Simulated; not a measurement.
# PbSe: response at fixed volumes, part 2 of 2

This session takes PbSe and sets out to find the volume at zero pressure and see how it responds at chosen volumes.

DFT LDA, scalar-relativistic, plane waves, PAW. The cell was made up by rule, so the compound may not exist in this form.

## 7. Phonons at Γ at 1.000 V0

input.yaml

```yaml
crystal:
  lattice:
    - [3.6563, 0.0, 0.0]
    - [0.0, 3.6563, 0.0]
    - [0.0, 0.0, 3.6563]
  atoms:
    - { symbol: Pb, position: [0.0, 0.0, 0.0] }
    - { symbol: Se, position: [0.5, 0.5, 0.5] }
basis:
  ecutwfc: 420
kpoints:
  mp_grid: { grid: [12, 12, 12] }
hamiltonian:
  xc: lda
scf:
  occupations: { method: fermi_dirac, width: 0.15 }
output:
  eigenvalues: true
phonons:
  method: dfpt
  eigenvectors: true
```

Command:

```sh
$ dft run input.yaml --threads 1 --pin off --max-ram 1228MiB --backend cpu --events-out ev --progress --plain --runs-dir out
```

Log, cut to the lines that bear on the results:

```text
Warning: RAYON_NUM_THREADS=1 ignored (pool sized by the plan → 1); use --threads N
[...]
Pseudopotentials: kind: paw
Pseudopotential: Pb, paw, valence charge 14, recommended cutoff 420 eV (normal), Pb.paw
Pseudopotential: Se, paw, valence charge 16, recommended cutoff 420 eV (normal), Se.paw
Functional definition: SPW92
[...]
Crystal: 2 atoms, lattice volume = 48.879 Å³
Basis set: ecut = 420 eV, 949 PW (Γ), exchange–correlation on 50×50×50 points (8 copies of the dense FFT grid, shifted against one another)
Bands: 19, of which v1, the nominal top of the filled ones, is band 15 counted from 1 (14 counted from 0)
Symmetry: 48 space group operations
k-points: 196 of 1728 (irreducible under 8 space group operations, time reversal used)
[...]
SCF iter   1: F=—  HF=-16986.289544 eV  |F-HF|=—  |Δ(HF+E_count)|=         —  Δρ=5.68e-3  dr2=1.75e-2  ethr=1.77e-3  ⟨swp⟩=5.5  Hψ=17558  notcnv=0
[...]
Free energy (F): -16986.282592 eV
[...]
E sigma→0 (E₀):  -16986.251783 eV
Entropy (-TS):   -0.061619 eV (-30.809 meV/atom)
Fermi energy:    10.850222 eV
[...]
--- Band table (eV; the first three rows and the last of 196) ---
  k-point 0: bands = ["-36.3872", "-36.3872", "-36.3872", "-36.3866", "-36.3866", "-6.0315", "-6.0315", "-5.8265", "-5.8265", "-5.8265", "-3.1798", "3.8684", "9.0204", "9.0204", "9.0204", "15.8114", "15.8114", "17.4977", "17.4977"]
[...]
--- Phonons (Γ-DFPT): 2 representative perturbations + reference, on 196 of 1728 k-points (Σ response iterations 6) ---
  k mesh reduced under 8 symmetry operations, with k and −k counted as one. Each operation leaves every solved perturbation unchanged. A smaller set is not used because it would not reduce the number of displacements times k-points to solve
  ASR residual: 4.401e-5 → 0.000e0 eV/Å²; symmetrization residual: 1.795e-5 eV/Å²
  ASR residual per site (eV/Å²): 2.63e-5 4.40e-5
  Γ frequencies (cm⁻¹): -32.55 -32.55 -32.55 0.00 0.00 0.00
  non-analytic LO–TO correction: not included (Born effective charges unavailable; polar crystals: no LO–TO splitting at Γ)
```

Wall time 25 s (1 thread of Intel Xeon 6975P-C (Granite Rapids), shared host); peak memory 0.85 GiB.

Optical levels at the zone centre, without the three acoustic modes (i: imaginary):

| cm⁻¹ | modes |
| --- | --- |
| 33i | 3 |

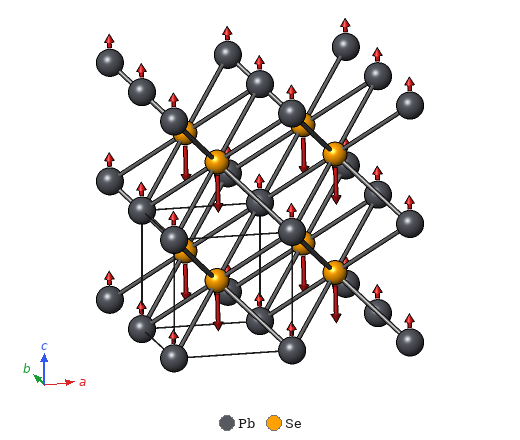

Displacements in the most unstable mode (33i cm⁻¹), as red arrows in proportion to each atom's move. It is one member of a degenerate level, so its direction within the level is arbitrary.

## 8. Single point at 0.940 V0

Edit input.yaml of step 7 so:

```diff
@@ -2,5 +2,5 @@
   lattice:
-    - [3.6563, 0.0, 0.0]
-    - [0.0, 3.6563, 0.0]
-    - [0.0, 0.0, 3.6563]
+    - [3.5817, 0.0, 0.0]
+    - [0.0, 3.5817, 0.0]
+    - [0.0, 0.0, 3.5817]
   atoms:
@@ -17,5 +17,4 @@
 output:
+  forces: true
+  stress: true
   eigenvalues: true
-phonons:
-  method: dfpt
-  eigenvectors: true
```

Command:

```sh
$ dft run input.yaml --threads 1 --pin off --max-ram 1228MiB --backend cpu --events-out ev --progress --plain --runs-dir out
```

Log, cut to the lines that bear on the results:

```text
Warning: RAYON_NUM_THREADS=1 ignored (pool sized by the plan → 1); use --threads N
[...]
[... 4 set-up lines as earlier in the session ...]
[...]
Crystal: 2 atoms, lattice volume = 45.948 Å³
Basis set: ecut = 420 eV, 895 PW (Γ)
Bands: 19, of which v1, the nominal top of the filled ones, is band 15 counted from 1 (14 counted from 0)
[... 1 set-up line as earlier in the session ...]
Space group: Pm-3m (ITA 221), of the structure as read, at distance tolerance 3.6e-5 Å
k-points: 84 of 1728
[...]
SCF iter   1: F=—  HF=-16986.240008 eV  |F-HF|=—  |Δ(HF+E_count)|=         —  Δρ=5.86e-3  dr2=1.44e-2  ethr=1.77e-3  ⟨swp⟩=5.5  Hψ=7499  notcnv=0
[...]
SCF iter   7: F=-16986.233883 eV  HF=-16986.233883 eV  |F-HF|=4.07e-10  |Δ(HF+E_count)|=   1.96e-7  Δρ=4.27e-6  dr2=6.23e-9  ethr=3.33e-10  ⟨swp⟩=6.7  Hψ=8135  notcnv=0
[...]
SCF converged after 7 iterations
Free energy (F): -16986.233883 eV
[...]
E sigma→0 (E₀):  -16986.203691 eV
Entropy (-TS):   -0.060385 eV (-30.192 meV/atom)
Fermi energy:    11.901213 eV
[...]
--- Forces (eV/Å), atoms counted from 1 ---
  atom   1  Pb    -0.00000000     0.00000000     0.00000000
  atom   2  Se     0.00000000    -0.00000000     0.00000000
[...]
--- Stress (GPa, compression-positive) ---
        5.051123       0.000000       0.000000
        0.000000       5.051123       0.000000
        0.000000       0.000000       5.051123
  P = ⅓ Tr σ = 5.0511 GPa (50.511 kbar)
--- Band table (eV; the first three rows and the last of 84) ---
  k-point 0: bands = ["-35.4481", "-35.4481", "-35.4481", "-35.4476", "-35.4476", "-5.0325", "-5.0325", "-4.7844", "-4.7844", "-4.7844", "-2.6172", "5.0902", "9.8871", "9.8871", "9.8871", "16.7838", "16.7838", "19.0315", "19.0315"]
[...]
```

Run time: 1.9 s. Hardware: 1 thread of Intel Xeon 6975P-C (Granite Rapids), shared host; peak memory 0.39 GiB.

## 9. A run with other settings

Edit input.yaml of step 8 so:

```diff
@@ -9,3 +9,3 @@
 basis:
-  ecutwfc: 420
+  ecutwfc: "50 eV"
 kpoints:
@@ -16,5 +16,6 @@
   occupations: { method: fermi_dirac, width: 0.15 }
+  max_iter: 80
 output:
   forces: true
+  eigenvalues: true
   stress: true
-  eigenvalues: true
```

Command:

```sh
$ dft run input.yaml --threads 1 --pin off --max-ram 1228MiB --backend cpu --events-out ev --progress --plain --runs-dir out
```

Log, cut to the lines that bear on the results:

```text
Warning: basis.ecutwfc = 50 eV is below the records' recommended 420 eV, and the density's cutoff is lower with it unless basis.ecutrho_ratio is high enough to keep the records' density cutoff: compare with a run at a higher cutoff
Warning: RAYON_NUM_THREADS=1 ignored (pool sized by the plan → 1); use --threads N
[...]
[... 4 set-up lines as earlier in the session ...]
[...]
Crystal: 2 atoms, lattice volume = 45.948 Å³
Basis set: ecut = 50 eV, 33 PW (Γ)
Bands: 19, of which v1, the nominal top of the filled ones, is band 15 counted from 1 (14 counted from 0)
[... 2 set-up lines as earlier in the session ...]
k-points: 84 of 1728
[...]
SCF iter   1: F=—  HF=-16202.538017 eV  |F-HF|=—  |Δ(HF+E_count)|=         —  Δρ=1.75e0  dr2=1.12e3  ethr=1.77e-3  ⟨swp⟩=1.0  Hψ=6162  notcnv=0
[...]
SCF iter  11: F=-15157.500461 eV  HF=-15157.500461 eV  |F-HF|=1.29e-8  |Δ(HF+E_count)|=   9.26e-7  Δρ=3.86e-6  dr2=1.13e-8  ethr=3.33e-10  ⟨swp⟩=6.4  Hψ=8246  notcnv=0
[...]
SCF converged after 11 iterations
Free energy (F): -15157.500461 eV
[...]
E sigma→0 (E₀):  -15157.379472 eV
Entropy (-TS):   -0.241976 eV (-120.988 meV/atom)
Fermi energy:    19.818263 eV
[...]
--- Forces (eV/Å), atoms counted from 1 ---
  atom   1  Pb     0.00000000    -0.00000000     0.00000000
  atom   2  Se     0.00000000    -0.00000000    -0.00000000
[...]
--- Stress (GPa, compression-positive) ---
    -6519.218311       0.000000       0.000000
       -0.000000   -6519.218311       0.000000
        0.000000       0.000000   -6519.218311
  P = ⅓ Tr σ = -6519.2183 GPa (-65192.183 kbar)
--- Band table (eV; the first three rows and the last of 84) ---
  k-point 0: bands = ["-47.1552", "-28.5179", "-28.5179", "-10.8013", "0.2680", "0.2680", "0.2680", "12.6222", "12.6222", "12.6222", "20.7603", "20.7603", "20.7603", "21.0027", "21.0027", "21.0027", "21.3826", "22.2558", "22.2558", "35.0227", "35.0227", "35.0227", "35.9577"]
[...]
```

Run time: 0.82 s. Hardware: 1 thread of Intel Xeon 6975P-C (Granite Rapids), shared host; peak memory 0.32 GiB.

## 10. Checking the result

This run ends as converged, with warnings (cutoff below recommended). It gives a pressure of -6519 GPa, far from the sound run.

The suspect setting: basis.ecutwfc is 50 eV. The cutoff lies far under what these potentials need. The potentials' recommended cutoff is 420 eV.

To undo it: set basis.ecutwfc to 420.

| run | ending | energy change | pressure (GPa) | gap (eV) | force (eV/Å) | cycles | time |
| --- | --- | --- | --- | --- | --- | --- | --- |
| step 8 | converged | 0 | 5.1 | 0.00 | 0.00 | 7 | 1.9 s |
| altered | converged | +914.37 eV/atom | -6519.2 | 0.00 | 0.00 | 11 | 0.82 s |

Changing the cutoff moves the energy by +914.37 eV/atom, and the pressure goes from 5.1 to -6519.2 GPa. The lower cutoff gives the higher energy: the smaller basis describes the state less well. The log warns that the cutoff is under what these potentials recommend, so the shift is basis error. Cost: 11 SCF cycles against 7, 0.82 s against 1.9 s.

## 11. Phonons at Γ at 0.940 V0

Edit input.yaml of step 8 so:

```diff
@@ -17,4 +17,5 @@
 output:
-  forces: true
-  stress: true
   eigenvalues: true
+phonons:
+  method: dfpt
+  eigenvectors: true
```

Command:

```sh
$ dft run input.yaml --threads 1 --pin off --max-ram 1228MiB --backend cpu --events-out ev --progress --plain --runs-dir out
```

Log, cut to the lines that bear on the results:

```text
Warning: RAYON_NUM_THREADS=1 ignored (pool sized by the plan → 1); use --threads N
[...]
[... 4 set-up lines as earlier in the session ...]
[...]
Crystal: 2 atoms, lattice volume = 45.948 Å³
Basis set: ecut = 420 eV, 895 PW (Γ), exchange–correlation on 48×48×48 points (8 copies of the dense FFT grid, shifted against one another)
Bands: 19, of which v1, the nominal top of the filled ones, is band 15 counted from 1 (14 counted from 0)
[... 1 set-up line as earlier in the session ...]
k-points: 196 of 1728 (irreducible under 8 space group operations, time reversal used)
[...]
SCF iter   1: F=—  HF=-16986.239970 eV  |F-HF|=—  |Δ(HF+E_count)|=         —  Δρ=5.86e-3  dr2=1.44e-2  ethr=1.77e-3  ⟨swp⟩=5.5  Hψ=17354  notcnv=0
[...]
Free energy (F): -16986.233884 eV
[...]
E sigma→0 (E₀):  -16986.203692 eV
Entropy (-TS):   -0.060385 eV (-30.192 meV/atom)
Fermi energy:    11.901230 eV
[...]
--- Band table (eV; the first three rows and the last of 196) ---
  k-point 0: bands = ["-35.4481", "-35.4481", "-35.4481", "-35.4476", "-35.4476", "-5.0325", "-5.0325", "-4.7844", "-4.7844", "-4.7844", "-2.6172", "5.0902", "9.8871", "9.8871", "9.8871", "16.7838", "16.7838", "19.0315", "19.0315"]
[...]
--- Phonons (Γ-DFPT): 2 representative perturbations + reference, on 196 of 1728 k-points (Σ response iterations 6) ---
  k mesh reduced under 8 symmetry operations, with k and −k counted as one. Each operation leaves every solved perturbation unchanged. A smaller set is not used because it would not reduce the number of displacements times k-points to solve
  ASR residual: 8.488e-5 → 0.000e0 eV/Å²; symmetrization residual: 2.146e-5 eV/Å²
  ASR residual per site (eV/Å²): 8.49e-5 1.66e-5
  Γ frequencies (cm⁻¹): 0.00 0.00 0.00 45.92 45.92 45.92
  non-analytic LO–TO correction: not included (Born effective charges unavailable; polar crystals: no LO–TO splitting at Γ)
```

It took 22 s on 1 thread of Intel Xeon 6975P-C (Granite Rapids), shared host; peak memory 0.83 GiB.

Optical levels at the zone centre, without the three acoustic modes (i: imaginary):

| cm⁻¹ | meV | modes |
| --- | --- | --- |
| 46 | 5.7 | 3 |

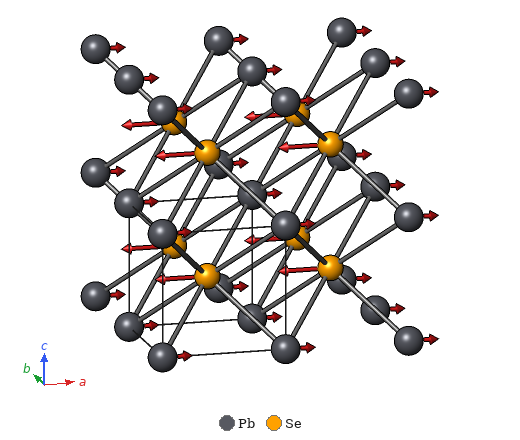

Displacements in the lowest optical mode (46 cm⁻¹), as red arrows in proportion to each atom's move. It is one member of a degenerate level, so its direction within the level is arbitrary.

## 12. Volume by volume

Pressures: 5.1, 0.5 GPa. Modes by rank, without the LO field; the k mesh follows the cell.

|  | 0.940 V0 | 1.000 V0 |
| --- | --- | --- |
| volume (Å³/atom) | 22.97 | 24.44 |
| gap on the mesh (eV) | 0.00 | 0.00 |
| mode 1 (cm⁻¹) | 46 | 33i |

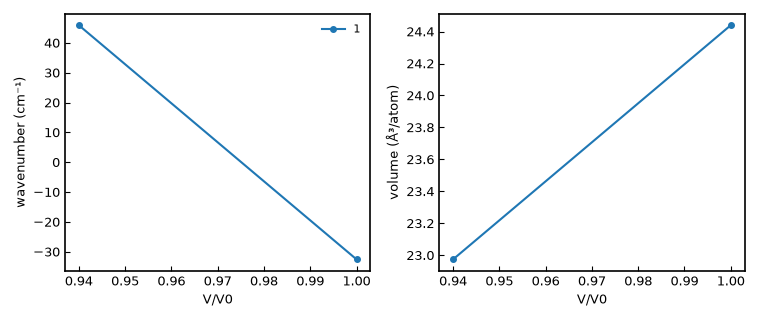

Optical modes at Γ by rank (imaginary ones below zero) and volume.

## 13. What came out

The summary covers parts 1 to 2.

| quantity | value |
| --- | --- |
| reference volume V0, last point of the coarse search | 24.44 Å³/atom at 0.2 GPa |
| pressure, gap at 1.000 V0 | 0.5 GPa, none (metal) |
| optical modes at Γ at 1.000 V0 | 33i cm⁻¹ |
| pressure, gap at 0.940 V0 | 5.1 GPa, none (metal) |
| optical modes at Γ at 0.940 V0 | 46 cm⁻¹ |
| step 9, run with ecutwfc 50 eV (against step 8) | converged, 11 SCF cycles; not a sound result |

In words: 3 of the 3 optical modes at Γ at 1.000 V0 are imaginary, down to 33i cm⁻¹: the structure is a saddle point and would distort without enlarging its cell. No zone-centre mode at 0.940 V0 is imaginary. That tests stability at Γ alone. From the smallest to the largest volume the highest mode goes from 46 to 33i cm⁻¹ and the lowest from 46 to 33i cm⁻¹. The runs treat Pb without spin-orbit coupling. For a metal these values are sensitive to the k mesh.
